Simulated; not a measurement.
# A thicker film of GaN (110) from five thinner ones

In a field along its normal an insulating film takes a dipole p. Written as a length, p/(ε₀AE), it should grow by 1 − 1/ε for each ångström added.

Set-up. Plane waves with PAW datasets (the program's set soft_2), PBEsol; zincblende films relaxed at a bulk in-plane lattice constant near the measured one, then held in weak fields of both signs with a dipole correction (A is the cell's area, E the outer field).

```tsv
run	distance between the outer atoms (Å)	p/(ε₀AE) (Å)
5 units	6.428	7.389
6 units	8.013	8.724
8 units	11.194	11.372
9 units	12.784	12.696
12 units	17.554	16.676
16 units	23.913	?
```

**Question.** What value belongs in the row marked “?”, and how far can the other rows tell?

A least-squares line through the 5 rows shown has slope 0.8342 and intercept 2.0329; no row lies more than 0.007 Å off it. That slope means ε = 1/(1 − 0.8342) = 6.03. At 23.913 it gives 0.8342 × 23.913 + 2.0329 = 21.981 Å, beyond the rows fitted. Rounding and scatter of the rows alone allow about ±0.015 Å there.

The run itself gives 21.980 Å: a miss of −0.001 Å, or 0.0 % of the value. The length is met to within 1 %, though ε is more sensitive than the length: the two thickest films give ε = 6.03.

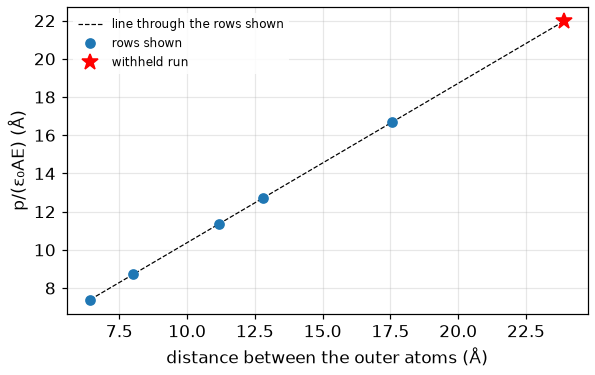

The fit and the withheld run.

**Limits.** This is the electronic response alone. A unit is one step of the cut along the normal (a plane, a pair of planes or a cell), and the layers relax along it, away from their bulk spacing where the functional's lattice constant differs from the one held.

Wall times in the study that this comes from, which may hold more runs than are used here (PBEsol, GaN, k-mesh 8×6×1, cutoff 420 eV), all on 4 threads of Arm Neoverse V1, shared host:

| run | atoms | runs | wall time |
| --- | --- | --- | --- |
| relaxation of atoms | 10 | 3 | 38 to 57 s each |
| SCF | 10 | 3 | 14 to 17 s each |
| relaxation of atoms | 12 | 1 | 76 s |
| SCF | 12 | 3 | 19 to 23 s each |
| relaxation of atoms | 16 | 3 | 89 s to 2.2 min each |
| SCF | 16 | 3 | 33 to 40 s each |
| relaxation of atoms | 18 | 1 | 3.2 min |
| SCF | 18 | 3 | 43 to 54 s each |
| relaxation of atoms | 24 | 3 | 3.9 to 5.9 min each |
| SCF | 24 | 3 | 76 to 93 s each |
| relaxation of atoms | 32 | 1 | 10 min |
| SCF and DOS | 32 | 1 | 2.3 min |
| SCF | 32 | 2 | 2.7 min each |

[Logs are printed without paths, hosts, clocks, repeated set-up lines and the standing remarks that a program may print on its own settings, such as how far it seeks lower states.]
